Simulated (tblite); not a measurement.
# CH$_{9}$Si$_{3}$: geometry relaxation

CH$_{9}$Si$_{3}$, multiplicity 2, SMILES [SiH3][C]([SiH3])[SiH3], computed with GFN2-xTB geometry optimisation, gas phase (tblite 0.8.0).

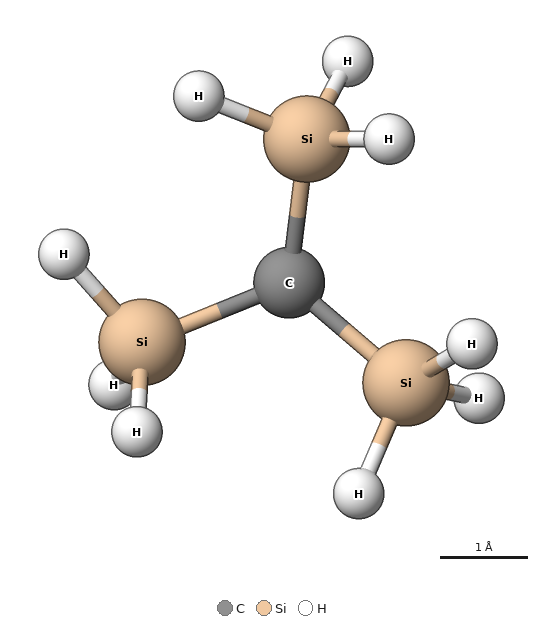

The starting structure (ball-and-stick view, seen at a tilt).

## Input file
```
{"job": {"kind": "relax", "xc": "GFN2-xTB", "basis": "xTB"}, "charge": 0, "multiplicity": 2}
C      0.684864     0.362810    -1.017904
Si    -0.158586     1.850131    -1.645863
Si    -0.305020    -1.191688    -0.992771
Si     2.424288     0.191535    -1.505267
H      0.547759     2.386247    -2.778853
H     -0.294106     2.841869    -0.641378
H     -1.478850     1.496105    -2.103591
H     -0.985132    -1.270448     0.265337
H      0.558696    -2.296196    -1.109624
H     -1.230818    -1.177430    -2.039708
H      3.283837     0.618027    -0.425656
H      2.727817    -1.177119    -1.798991
H      2.717122     0.999545    -2.652725
```

The first line tells a small driver script what to run in tblite; the rest is the geometry in Å.

Hardware: 1 CPU thread, shared host.

Command:
```bash
OMP_NUM_THREADS=1 python <driver script> task.json out
```

## Log
```
step      E/eV     max force
  0    -321.45991    1.627
  1    -321.59136    0.784
  2    -321.72058    0.605
  3    -321.75995    0.523
  4    -321.77727    0.499
  5    -321.79699    0.450
  6    -321.81794    0.433
  7    -321.83830    0.558
  8    -321.85859    0.444
  9    -321.87250    0.319
 10    -321.88112    0.269
 11    -321.89319    0.494
 12    -321.90772    0.564
 13    -321.92051    0.410
 14    -321.92912    0.201
 15    -321.93386    0.183
 16    -321.93709    0.202
 17    -321.94157    0.214
 18    -321.94784    0.265
 19    -321.95701    0.384
 20    -321.96843    0.395
 21    -321.97767    0.225
 22    -321.98191    0.114
 23    -321.98294    0.072
 24    -321.98342    0.065
 25    -321.98402    0.080
 26    -321.98474    0.083
 27    -321.98538    0.053
 28    -321.98568    0.023
 29    -321.98577    0.014
 30    -321.98579    0.010
 31    -321.98580    0.007
```

## Trajectory as extended XYZ (Å, eV, eV/Å), 17 of the 32 frames kept, from step=0 to step=31
```
13
Properties=species:S:1:pos:R:3:forces:R:3 step=0 energy=-321.45991
C     0.6849    0.3628   -1.0179   -0.3840  -0.3990  -0.0420
Si   -0.1586    1.8501   -1.6459   -0.5730   0.4840  -0.3790
Si   -0.3050   -1.1917   -0.9928    0.1040   0.2890   1.0830
Si    2.4243    0.1915   -1.5053    1.2100   0.0260   0.2390
H     0.5478    2.3862   -2.7789    0.2750   0.3100  -0.4340
H    -0.2941    2.8419   -0.6414   -0.0360   0.7460   0.7550
H    -1.4788    1.4961   -2.1036   -0.5470  -0.0690  -0.1680
H    -0.9851   -1.2704    0.2653   -0.4220  -0.0600   0.6450
H     0.5587   -2.2962   -1.1096    0.7310  -1.1220  -0.1160
H    -1.2308   -1.1774   -2.0397   -1.0920  -0.0670  -1.2040
H     3.2838    0.6180   -0.4257    0.2990   0.1710   0.3800
H     2.7278   -1.1771   -1.7990    0.2300  -0.6550  -0.1860
H     2.7171    0.9995   -2.6527    0.2070   0.3460  -0.5730
13
Properties=species:S:1:pos:R:3:forces:R:3 step=2 energy=-321.72058
C     0.6801    0.3563   -1.0273    0.1950   0.1420  -0.4720
Si   -0.1825    1.8736   -1.6584   -0.1090   0.2900   0.0700
Si   -0.3106   -1.1965   -0.9606   -0.2470  -0.5120  -0.2060
Si    2.4701    0.1916   -1.4975    0.1450  -0.0550  -0.1190
H     0.5599    2.4012   -2.7983    0.0190   0.1770  -0.0880
H    -0.2952    2.8740   -0.6093    0.0050   0.1870   0.1430
H    -1.5067    1.4934   -2.1121   -0.3320   0.0460  -0.0900
H    -1.0076   -1.2738    0.2997   -0.2800  -0.0650   0.3910
H     0.5856   -2.3409   -1.1138   -0.0660  -0.1460   0.0370
H    -1.2693   -1.1816   -2.0810    0.0150  -0.1130   0.1190
H     3.3016    0.6278   -0.4036    0.3250   0.1550   0.3520
H     2.7394   -1.2059   -1.8074    0.1790  -0.1250  -0.0540
H     2.7271    1.0141   -2.6774    0.1500   0.0210  -0.0830
13
Properties=species:S:1:pos:R:3:forces:R:3 step=4 energy=-321.77727
C     0.6840    0.3563   -1.0551   -0.0170  -0.0930  -0.4900
Si   -0.1972    1.8955   -1.6607    0.0030   0.0270   0.0620
Si   -0.3224   -1.2179   -0.9548   -0.0730  -0.1100  -0.1270
Si    2.4961    0.1897   -1.4989   -0.0290   0.0050  -0.0110
H     0.5642    2.4158   -2.8088   -0.1360   0.1230   0.1020
H    -0.2956    2.8953   -0.5906    0.0030   0.0010  -0.0660
H    -1.5319    1.4959   -2.1190   -0.0450   0.1610   0.0210
H    -1.0283   -1.2784    0.3288   -0.0330  -0.0510  -0.0370
H     0.5921   -2.3657   -1.1132   -0.2490   0.0540   0.0860
H    -1.2844   -1.1894   -2.0913    0.1510  -0.1460   0.3210
H     3.3229    0.6381   -0.3804    0.1000   0.0180   0.0310
H     2.7532   -1.2219   -1.8130    0.1670   0.1040   0.0130
H     2.7392    1.0201   -2.6901    0.1590  -0.0930   0.0950
13
Properties=species:S:1:pos:R:3:forces:R:3 step=6 energy=-321.81794
C     0.6824    0.3453   -1.1186   -0.1640  -0.2100  -0.2430
Si   -0.2076    1.9118   -1.6579   -0.0100  -0.1810  -0.0770
Si   -0.3346   -1.2384   -0.9579    0.1510   0.3050   0.2670
Si    2.5128    0.1891   -1.4997   -0.0030   0.0430   0.1350
H     0.5542    2.4377   -2.8063   -0.1560   0.1280   0.1260
H    -0.2956    2.9101   -0.5834    0.0050  -0.0570  -0.0680
H    -1.5525    1.5133   -2.1212    0.1090   0.2090   0.0960
H    -1.0445   -1.2862    0.3434    0.1260  -0.0150  -0.2700
H     0.5745   -2.3795   -1.1047   -0.1370  -0.0620   0.0830
H    -1.2840   -1.2087   -2.0719   -0.1300  -0.1500   0.0260
H     3.3454    0.6462   -0.3633   -0.1260  -0.0850  -0.2080
H     2.7786   -1.2232   -1.8154    0.1560   0.1330   0.0510
H     2.7627    1.0158   -2.6902    0.1780  -0.0560   0.0830
13
Properties=species:S:1:pos:R:3:forces:R:3 step=8 energy=-321.85859
C     0.6736    0.3235   -1.2026   -0.0430  -0.0500   0.1000
Si   -0.2155    1.9141   -1.6577   -0.0090  -0.1390  -0.1210
Si   -0.3375   -1.2425   -0.9505    0.1720   0.2780   0.2210
Si    2.5220    0.1908   -1.4943    0.0050   0.0140   0.0290
H     0.5310    2.4693   -2.7927   -0.0620   0.1550   0.0130
H    -0.2947    2.9163   -0.5853    0.0260  -0.1160  -0.0090
H    -1.5649    1.5472   -2.1158    0.0240   0.1430   0.0850
H    -1.0510   -1.2947    0.3380    0.0960   0.0520  -0.1000
H     0.5420   -2.3928   -1.0886    0.0590  -0.2110   0.0790
H    -1.2880   -1.2401   -2.0429   -0.3640  -0.1260  -0.2210
H     3.3588    0.6482   -0.3608   -0.2030  -0.0740  -0.1650
H     2.8160   -1.2113   -1.8129    0.1300   0.0370   0.0730
H     2.8000    1.0055   -2.6809    0.1690   0.0360   0.0170
13
Properties=species:S:1:pos:R:3:forces:R:3 step=10 energy=-321.88112
C     0.6695    0.3114   -1.2443    0.1100   0.1280   0.2020
Si   -0.2190    1.9080   -1.6634    0.0350   0.0320  -0.0610
Si   -0.3323   -1.2341   -0.9412   -0.0570  -0.1320  -0.2270
Si    2.5245    0.1921   -1.4922   -0.0230  -0.0300  -0.1670
H     0.5140    2.4965   -2.7841    0.0030   0.1460  -0.0670
H    -0.2924    2.9109   -0.5882    0.0450  -0.1600   0.0180
H    -1.5713    1.5748   -2.1078   -0.1120   0.0570   0.0320
H    -1.0494   -1.2959    0.3306    0.0170   0.1000   0.1130
H     0.5250   -2.4098   -1.0739    0.0390  -0.0900   0.0880
H    -1.3075   -1.2656   -2.0341   -0.1580  -0.0870  -0.0110
H     3.3546    0.6454   -0.3680   -0.1320   0.0030   0.0230
H     2.8449   -1.2018   -1.8067    0.0970  -0.0380   0.0670
H     2.8313    1.0015   -2.6736    0.1350   0.0710  -0.0100
13
Properties=species:S:1:pos:R:3:forces:R:3 step=12 energy=-321.90772
C     0.6726    0.3072   -1.2717    0.0340   0.0580   0.1230
Si   -0.2215    1.9046   -1.6783    0.0390   0.1250  -0.0080
Si   -0.3314   -1.2351   -0.9476   -0.2320  -0.3720  -0.3550
Si    2.5294    0.1909   -1.5050   -0.0190  -0.0390  -0.1990
H     0.4952    2.5441   -2.7822    0.0140   0.0700  -0.0810
H    -0.2850    2.8903   -0.5869    0.0610  -0.1470   0.0600
H    -1.5909    1.6128   -2.0953   -0.0960  -0.0150  -0.0070
H    -1.0453   -1.2866    0.3328    0.0670   0.1380   0.0410
H     0.5114   -2.4419   -1.0483   -0.0660   0.1490   0.0570
H    -1.3502   -1.3044   -2.0293    0.1440  -0.0250   0.2260
H     3.3359    0.6427   -0.3737   -0.0570   0.0720   0.1690
H     2.8893   -1.1968   -1.7932    0.0390  -0.0850   0.0220
H     2.8824    1.0056   -2.6684    0.0720   0.0710  -0.0480
13
Properties=species:S:1:pos:R:3:forces:R:3 step=14 energy=-321.92912
C     0.6742    0.3044   -1.2832   -0.1050  -0.1130  -0.0640
Si   -0.2218    1.9073   -1.6933   -0.0010   0.0270   0.0050
Si   -0.3410   -1.2517   -0.9686   -0.0970  -0.0910  -0.0370
Si    2.5337    0.1880   -1.5262    0.0080  -0.0020   0.0080
H     0.4802    2.5885   -2.7861   -0.0070  -0.0180  -0.0490
H    -0.2745    2.8627   -0.5809    0.0680  -0.0710   0.1240
H    -1.6113    1.6440   -2.0844    0.0340  -0.0400  -0.0200
H    -1.0354   -1.2688    0.3347    0.1150   0.1310  -0.1000
H     0.4986   -2.4622   -1.0235   -0.0520   0.1540  -0.0140
H    -1.3825   -1.3388   -2.0170    0.1360  -0.0100   0.1260
H     3.3126    0.6438   -0.3706   -0.0890   0.0610   0.1100
H     2.9287   -1.1982   -1.7802   -0.0190  -0.0630  -0.0270
H     2.9302    1.0143   -2.6677    0.0090   0.0350  -0.0630
13
Properties=species:S:1:pos:R:3:forces:R:3 step=16 energy=-321.93709
C     0.6690    0.2971   -1.2921   -0.0380  -0.0660  -0.1370
Si   -0.2210    1.9085   -1.6969    0.0040  -0.0410   0.0090
Si   -0.3480   -1.2605   -0.9774    0.0820   0.1360   0.1250
Si    2.5338    0.1870   -1.5324   -0.0040   0.0080   0.0600
H     0.4744    2.6008   -2.7892   -0.0150  -0.0430  -0.0210
H    -0.2670    2.8488   -0.5727    0.0700  -0.0530   0.1250
H    -1.6149    1.6517   -2.0821    0.0540  -0.0380  -0.0220
H    -1.0253   -1.2554    0.3289    0.0530   0.1150  -0.0160
H     0.4910   -2.4590   -1.0165    0.0490  -0.0040  -0.0380
H    -1.3846   -1.3505   -2.0055   -0.0630  -0.0300  -0.0860
H     3.2994    0.6475   -0.3639   -0.1230   0.0370   0.0430
H     2.9396   -1.2008   -1.7774   -0.0400  -0.0090  -0.0290
H     2.9453    1.0181   -2.6699   -0.0270  -0.0100  -0.0140
13
Properties=species:S:1:pos:R:3:forces:R:3 step=17 energy=-321.94157
C     0.6649    0.2908   -1.3021    0.0480   0.0210  -0.1560
Si   -0.2202    1.9078   -1.6984    0.0140  -0.0350   0.0190
Si   -0.3499   -1.2618   -0.9791    0.1140   0.1580   0.0900
Si    2.5331    0.1866   -1.5339   -0.0050   0.0020   0.0300
H     0.4705    2.6062   -2.7915   -0.0200  -0.0560   0.0030
H    -0.2604    2.8390   -0.5640    0.0700  -0.0680   0.0930
H    -1.6148    1.6547   -2.0815    0.0430  -0.0360  -0.0220
H    -1.0175   -1.2439    0.3246   -0.0060   0.1080   0.0890
H     0.4875   -2.4562   -1.0138    0.0950  -0.0760  -0.0400
H    -1.3865   -1.3580   -2.0004   -0.1220  -0.0350  -0.1430
H     3.2880    0.6509   -0.3586   -0.1300   0.0280   0.0230
H     2.9443   -1.2025   -1.7769   -0.0510   0.0330  -0.0200
H     2.9529    1.0197   -2.6714   -0.0500  -0.0440   0.0340
13
Properties=species:S:1:pos:R:3:forces:R:3 step=19 energy=-321.95701
C     0.6564    0.2730   -1.3463    0.2440   0.2350  -0.1800
Si   -0.2161    1.9044   -1.7035    0.0260   0.0420   0.0580
Si   -0.3517   -1.2598   -0.9845    0.0290   0.0090  -0.1310
Si    2.5311    0.1850   -1.5406    0.0190  -0.0090  -0.0560
H     0.4549    2.6235   -2.8004   -0.0280  -0.0790   0.0840
H    -0.2302    2.7950   -0.5260    0.0630  -0.1240  -0.0550
H    -1.6132    1.6639   -2.0803    0.0100  -0.0260  -0.0100
H    -0.9897   -1.1920    0.3187   -0.1220   0.0900   0.2900
H     0.4831   -2.4530   -1.0055    0.1220  -0.1300  -0.0310
H    -1.4039   -1.3891   -1.9920   -0.0780  -0.0200  -0.0890
H     3.2340    0.6653   -0.3371   -0.1180  -0.0010  -0.0290
H     2.9589   -1.2063   -1.7752   -0.0700   0.1340   0.0050
H     2.9785    1.0235   -2.6743   -0.0980  -0.1210   0.1450
13
Properties=species:S:1:pos:R:3:forces:R:3 step=21 energy=-321.97767
C     0.6574    0.2602   -1.4209    0.1490   0.1450  -0.0860
Si   -0.2086    1.9014   -1.7064   -0.0070   0.0810   0.0470
Si   -0.3521   -1.2537   -0.9974   -0.0920  -0.1230  -0.1560
Si    2.5299    0.1829   -1.5513    0.0550   0.0100  -0.0440
H     0.4314    2.6396   -2.8076    0.0080  -0.0280   0.1170
H    -0.1812    2.7217   -0.4738    0.0320  -0.1070  -0.1750
H    -1.6071    1.6724   -2.0796   -0.0330  -0.0070   0.0270
H    -0.9544   -1.1082    0.3257   -0.0680   0.0370   0.1290
H     0.4860   -2.4535   -0.9978    0.0310  -0.0270  -0.0050
H    -1.4314   -1.4329   -1.9862    0.0760   0.0280   0.0750
H     3.1449    0.6862   -0.3087   -0.0530  -0.0330  -0.0700
H     2.9717   -1.2035   -1.7734   -0.0360   0.1080   0.0240
H     3.0053    1.0208   -2.6696   -0.0640  -0.0850   0.1160
13
Properties=species:S:1:pos:R:3:forces:R:3 step=23 energy=-321.98294
C     0.6622    0.2613   -1.4431   -0.0280  -0.0280  -0.0040
Si   -0.2078    1.9020   -1.7059   -0.0360  -0.0160  -0.0410
Si   -0.3531   -1.2539   -1.0038   -0.0030  -0.0190  -0.0030
Si    2.5313    0.1831   -1.5543    0.0070   0.0020   0.0010
H     0.4255    2.6439   -2.8020    0.0450   0.0230   0.0520
H    -0.1708    2.7035   -0.4727    0.0280  -0.0150  -0.0470
H    -1.6073    1.6768   -2.0771   -0.0390  -0.0100   0.0310
H    -0.9504   -1.0921    0.3303    0.0020   0.0170  -0.0250
H     0.4856   -2.4562   -0.9952    0.0050   0.0150  -0.0040
H    -1.4354   -1.4422   -1.9814    0.0340   0.0290   0.0340
H     3.1261    0.6878   -0.3081   -0.0070  -0.0060   0.0020
H     2.9754   -1.1965   -1.7712   -0.0020  -0.0010   0.0110
H     3.0106    1.0158   -2.6626   -0.0050   0.0100  -0.0050
13
Properties=species:S:1:pos:R:3:forces:R:3 step=25 energy=-321.98402
C     0.6610    0.2584   -1.4524   -0.0240  -0.0250  -0.0120
Si   -0.2099    1.9002   -1.7101   -0.0190  -0.0440  -0.0310
Si   -0.3538   -1.2561   -1.0069    0.0390   0.0280   0.0630
Si    2.5315    0.1832   -1.5567   -0.0220   0.0040   0.0130
H     0.4248    2.6520   -2.7966    0.0470   0.0220   0.0190
H    -0.1653    2.6950   -0.4757    0.0240   0.0080  -0.0020
H    -1.6120    1.6816   -2.0728   -0.0420  -0.0170   0.0160
H    -0.9477   -1.0857    0.3283    0.0060   0.0140  -0.0290
H     0.4830   -2.4576   -0.9917    0.0230  -0.0080  -0.0090
H    -1.4373   -1.4469   -1.9754   -0.0240   0.0180  -0.0270
H     3.1188    0.6877   -0.3080   -0.0010   0.0030   0.0180
H     2.9812   -1.1943   -1.7683   -0.0020  -0.0230   0.0030
H     3.0175    1.0158   -2.6606   -0.0050   0.0210  -0.0230
13
Properties=species:S:1:pos:R:3:forces:R:3 step=27 energy=-321.98538
C     0.6583    0.2530   -1.4674    0.0100   0.0030  -0.0180
Si   -0.2139    1.8948   -1.7172    0.0100  -0.0220   0.0070
Si   -0.3523   -1.2570   -1.0073    0.0290   0.0180   0.0310
Si    2.5300    0.1836   -1.5587   -0.0260   0.0030   0.0010
H     0.4290    2.6610   -2.7881    0.0260   0.0090  -0.0100
H    -0.1528    2.6805   -0.4773    0.0060   0.0090   0.0090
H    -1.6202    1.6828   -2.0665   -0.0280  -0.0130  -0.0010
H    -0.9422   -1.0703    0.3248   -0.0080   0.0040   0.0130
H     0.4842   -2.4577   -0.9900    0.0260  -0.0210  -0.0010
H    -1.4395   -1.4503   -1.9701   -0.0360   0.0080  -0.0380
H     3.1038    0.6893   -0.3042    0.0030   0.0050   0.0160
H     2.9848   -1.1934   -1.7651   -0.0040  -0.0160   0.0020
H     3.0226    1.0170   -2.6598   -0.0090   0.0130  -0.0120
13
Properties=species:S:1:pos:R:3:forces:R:3 step=29 energy=-321.98577
C     0.6583    0.2531   -1.4672    0.0040   0.0000  -0.0070
Si   -0.2152    1.8931   -1.7179    0.0070   0.0000   0.0040
Si   -0.3506   -1.2565   -1.0050    0.0000  -0.0080  -0.0120
Si    2.5291    0.1840   -1.5577   -0.0050   0.0000  -0.0060
H     0.4344    2.6590   -2.7863    0.0050   0.0010  -0.0050
H    -0.1507    2.6807   -0.4785   -0.0030   0.0010   0.0010
H    -1.6227    1.6783   -2.0660    0.0000  -0.0010   0.0010
H    -0.9431   -1.0684    0.3257   -0.0030  -0.0030   0.0120
H     0.4885   -2.4571   -0.9924    0.0040  -0.0030   0.0060
H    -1.4382   -1.4458   -1.9725   -0.0020   0.0060  -0.0020
H     3.1034    0.6897   -0.3026    0.0010  -0.0010   0.0010
H     2.9808   -1.1948   -1.7655   -0.0020   0.0020   0.0060
H     3.0177    1.0179   -2.6611   -0.0050   0.0050   0.0000
13
Properties=species:S:1:pos:R:3:forces:R:3 step=31 energy=-321.98580
C     0.6586    0.2538   -1.4651   -0.0030  -0.0040  -0.0040
Si   -0.2149    1.8935   -1.7173    0.0030   0.0010  -0.0020
Si   -0.3505   -1.2567   -1.0048   -0.0020  -0.0030  -0.0020
Si    2.5290    0.1841   -1.5574   -0.0010   0.0010  -0.0020
H     0.4355    2.6576   -2.7868    0.0020  -0.0010  -0.0010
H    -0.1523    2.6832   -0.4792   -0.0020   0.0000   0.0010
H    -1.6224    1.6773   -2.0664    0.0060   0.0010   0.0030
H    -0.9443   -1.0708    0.3266    0.0030  -0.0040  -0.0010
H     0.4893   -2.4571   -0.9929    0.0010   0.0010   0.0060
H    -1.4375   -1.4439   -1.9736    0.0000   0.0040   0.0010
H     3.1060    0.6893   -0.3030   -0.0020  -0.0020  -0.0020
H     2.9795   -1.1951   -1.7656   -0.0010   0.0020   0.0050
H     3.0159    1.0182   -2.6614   -0.0030   0.0040   0.0000
```

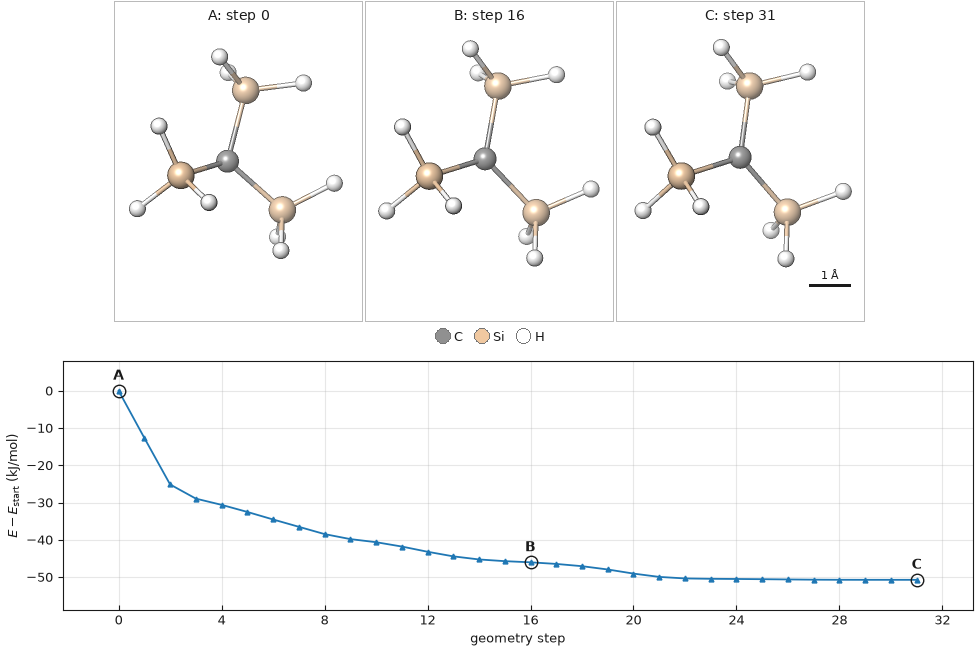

Frames of the relaxation (ball-and-stick view, seen at a tilt) above the curves, on which the letters mark them (steps are counted from 0).

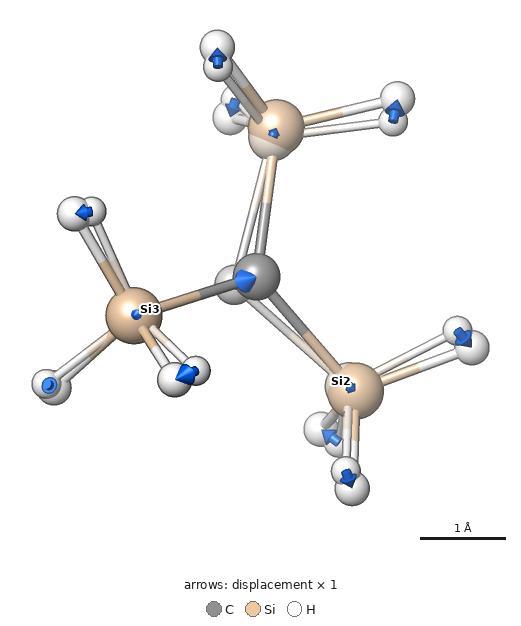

Start (faint) and end (solid) with the displacements as blue arrows, at true length (ball-and-stick view, seen at a tilt). The two geometries are laid on each other by the best rigid fit. The energy falls by 50.7 kJ/mol in 31 geometry steps. The largest force component goes from 1.2 to 0.006 eV/Å. The largest move after the best rigid fit is that of C1, 0.46 Å. Largest moves by element: C 0.46 Å, H 0.34 Å, Si 0.12 Å. Distances before and after: Si3–H10 1.398 → 1.468 Å, C1–Si4 1.815 → 1.874 Å, Si3–H9 1.407 → 1.465 Å, C1–Si2 1.822 → 1.875 Å. Among the angles that change: Si3–C1–Si4 116.0° → 121.3°, Si2–C1–Si4 115.4° → 119.4°, Si2–C1–Si3 116.4° → 119.1°. (Atoms are counted from 1 in the order of the input.)

## Summary

| quantity | value |
| --- | --- |
| outcome | converged |
| total energy | −321.9858 eV |
| wall time | 0.57 s |
| peak memory | 0.18 GiB |

Hardware: one thread of Arm Neoverse V2. The machine was shared with other jobs.
